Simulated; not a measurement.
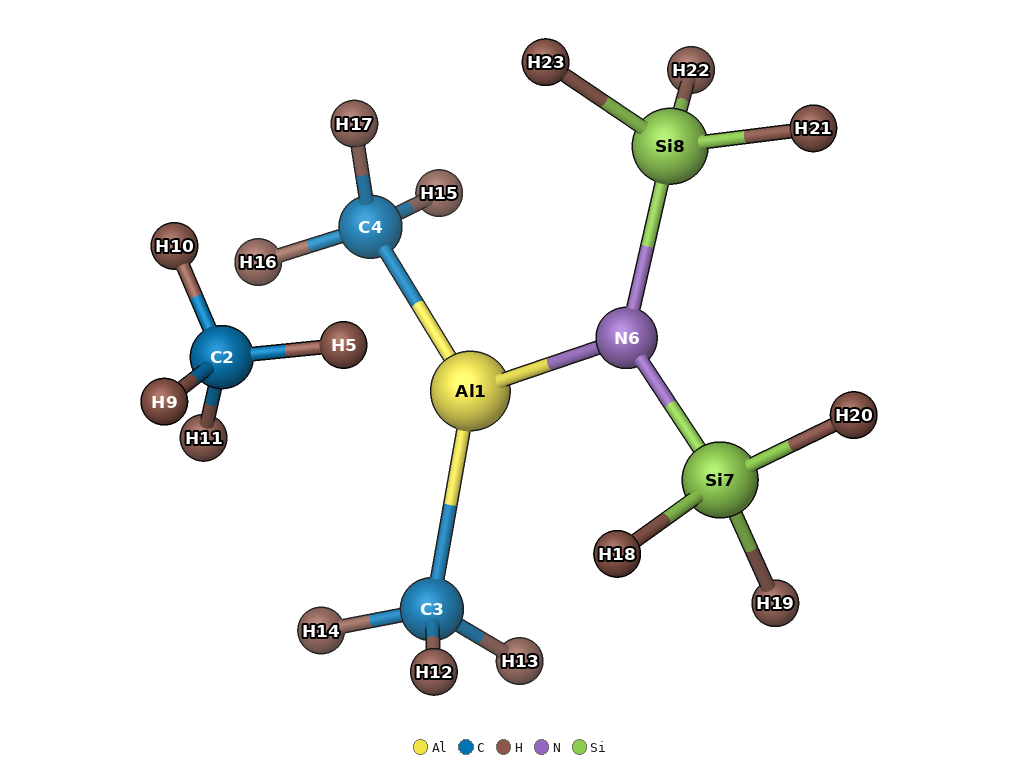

The atoms are numbered. Computed geometry: PBE0-D4/def2-TZVP optimisation. No frequency run is at hand to confirm it as a minimum.

Estimate the angles Al1–C3–H12, Al1–C3–H13, Al1–C3–H14, Al1–C4–H15, Al1–C4–H16, Al1–C4–H17, Al1–N6–Si7, N6–Si7–H19, N6–Si7–H20, N6–Si8–H21, N6–Si8–H22, N6–Si8–H23.

```tsv
angle	degrees
Al1–C3–H12	112.3
Al1–C3–H13	110.8
Al1–C3–H14	111.8
Al1–C4–H15	110.8
Al1–C4–H16	111.6
Al1–C4–H17	112.5
Al1–N6–Si7	118.9
N6–Si7–H19	111.2
N6–Si7–H20	110.3
N6–Si8–H21	110.3
N6–Si8–H22	111.0
N6–Si8–H23	111.7
```

Cost: the PBE0-D4/def2-TZVP run behind this (23 atoms in its input) took 60 s of wall time on one NVIDIA H100 GPU, with 4 threads of AMD EPYC 7R13. The host and GPU were shared with other jobs. The program was a development build.
